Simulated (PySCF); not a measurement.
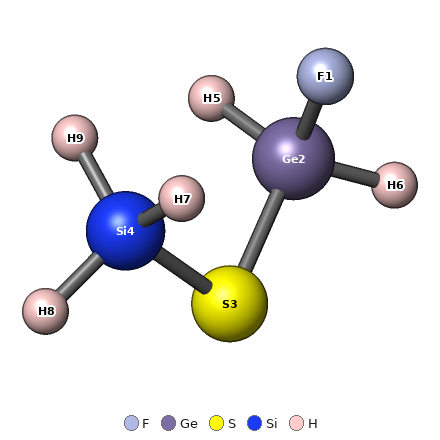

GeSiH₅SF, SMILES [F][GeH2][S][SiH3], singlet. Vertical core-electron binding energies by ΔSCF (PBE, pcX-2 on the ionised atom, pcseg-1 elsewhere, spin-free X2C; PySCF, at a PBE0-D3(BJ)/def2-SVP geometry (no frequency check)), gas phase, against the vacuum level. One atom of each kind was ionised; within a panel, areas follow the number of like atoms and 2j + 1 (2p levels are split by first-order spin-orbit coupling, an approximation), each panel is scaled alone, Gaussians of 0.6 eV full width. Only the regions named are shown.

**Predict the S 2p and Si 2p photoelectron lines.**

```csv
level,atoms,binding energy (eV)
S 2p1/2,S3,169.4
S 2p3/2,S3,168.1
Si 2p1/2,Si4,107.3
Si 2p3/2,Si4,106.7
```

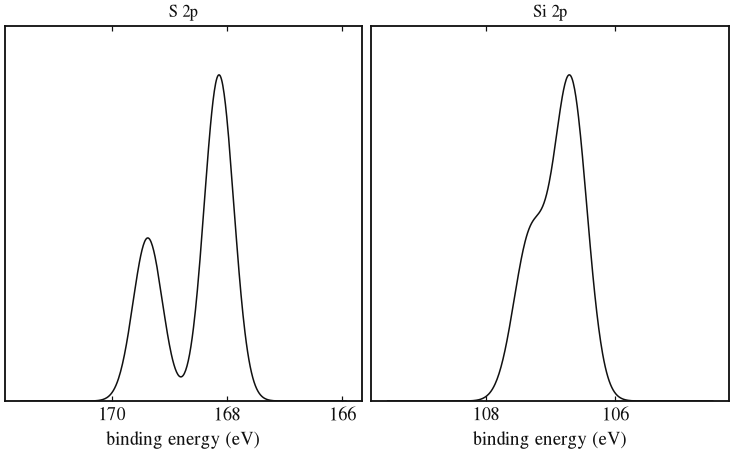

Caveats: one conformer of a flexible molecule.

The PySCF run behind this (9 atoms in its input) took 25 s of wall time on one thread of Arm Neoverse N1, with a peak memory of 0.49 GiB. The host was shared with other jobs.
